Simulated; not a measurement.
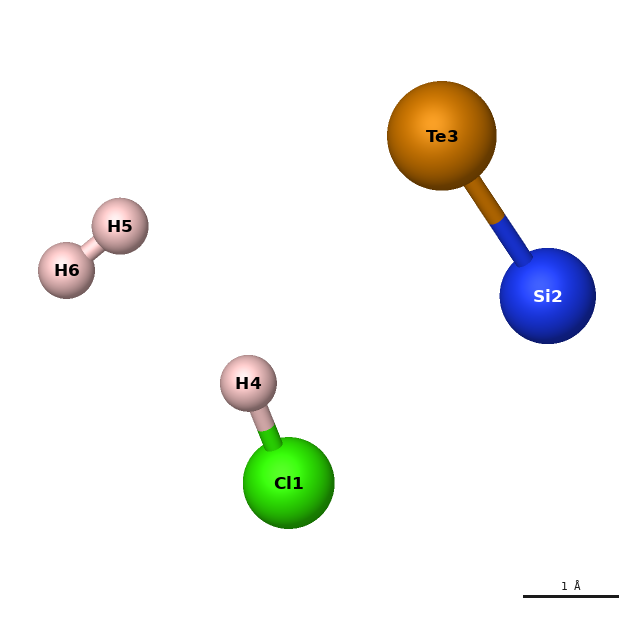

Numbered structure. The geometry was computed by an optimisation with PBE0-D4/def2-TZVP. No frequency run is at hand to confirm it as a minimum.

Question: Which bond is the longest?

Answer: Si2–Te3, 2.279 Å.

The PBE0-D4/def2-TZVP run behind this (6 atoms in its input) took 54 s on 2 threads of Arm Neoverse V2. The host was shared with other jobs. The program was a development build.
